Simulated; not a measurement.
CH5FO2Si

```xyz
10

O    -1.0766   -0.9398   -0.9029
C    -0.3132   -0.9392    0.3092
Si    0.5513    0.7185    0.4467
O     1.4050    1.0049   -0.9116
F    -0.6328    1.7914    0.5901
H    -1.8145   -0.3340   -0.7903
H     0.4188   -1.7457    0.2126
H    -0.9345   -1.1826    1.1804
H     1.4634    0.9016    1.5942
H     1.0164    0.6737   -1.7254
```

Geometry: PBE0-D4/def2-TZVP.

The calculation used RKS PBE0-D4/def2-TZVPP.

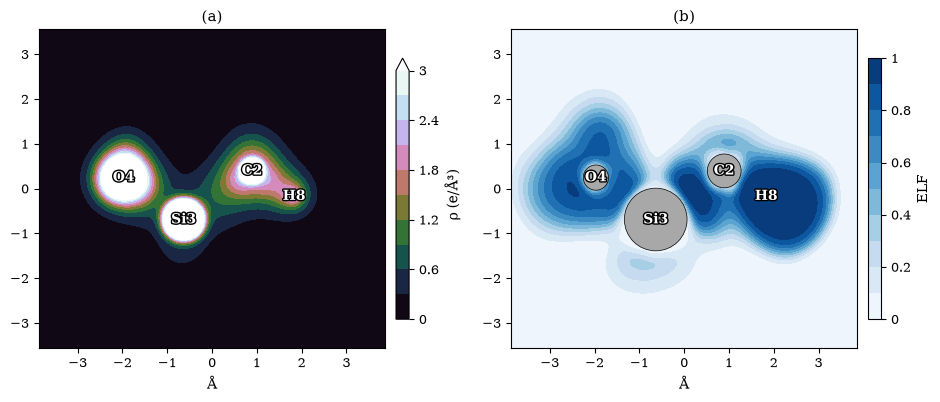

Figure 1. (a) electron density; (b) ELF on the plane of atoms C2, Si3 and O4. Grey discs cover the atomic cores in the ELF map.

What does the map show?

- The plane passes through C, Si, O and H nuclei.
- Si–O (1.63 Å): ρ is about 1.2 e/Å³ halfway; the ELF peaks at about 0.85 between the atoms, as expected for a polar covalent bond.
- C–Si (1.87 Å): ρ at the midpoint is about 1 e/Å³; the ELF peaks at about 1 between the atoms; a shared electron pair.
- C–H (1.10 Å): the density is about 2 e/Å³ at the midpoint; the ELF climbs to about 1 towards the hydrogen, as it does in any bond to H: an ordinary covalent bond to hydrogen.
- The ELF also peaks beside O4, away from the bonds: lone-pair regions.

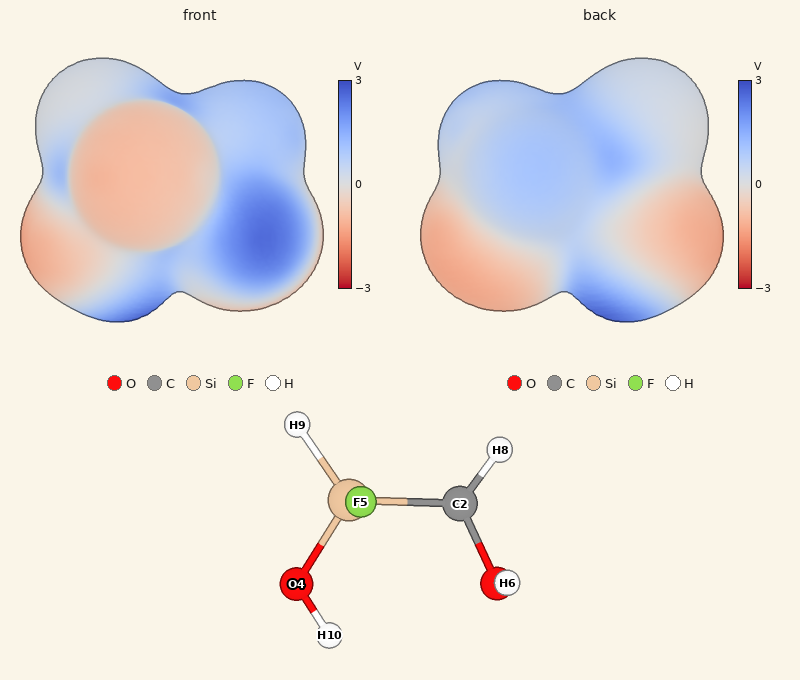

Figure 2. The electrostatic potential painted on the density surface at 0.002 e/bohr³, seen from the front and from behind; the colour scale runs from red (negative) to blue (positive). The bare structure is drawn below in the same view.

Describe the electrostatic potential map.

The most negative region (about −1.2 V, or −28 kcal/mol for a unit charge) lies over O1 and O4, the most positive (about +2.5 V, or +58 kcal/mol for a unit charge) over H6 and H10.

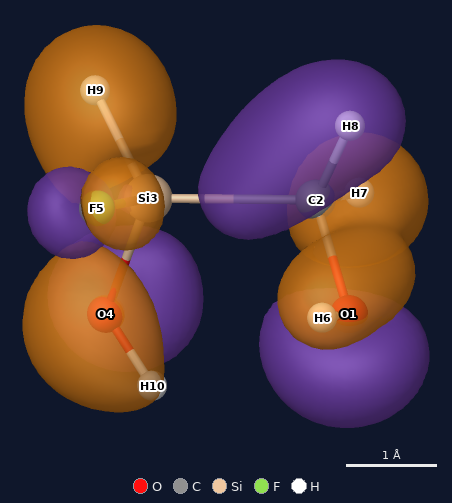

Figure 3. The HOMO−1 at ±0.1 Å⁻³ᐟ² (orange and purple are the two phases), seen at an oblique angle.

Where does this orbital lie, and at what energy?

It lies mainly on O1 (about 25 %), O4 (about 25 %), C2 (about 15 %), Si3 (about 10 %) and H9 (about 5 %). Its energy is −9.69 eV.

A run of the PBE0-D4/def2-TZVPP single point behind this (10 atoms in its input) took 2.7 s of wall time on 4 threads of Arm Neoverse V1. The command was `dft run in.yaml --threads 4 --pin off --events-out ev --progress --plain --max-ram 10444MiB`. The host was shared with other jobs. The program was a development build.
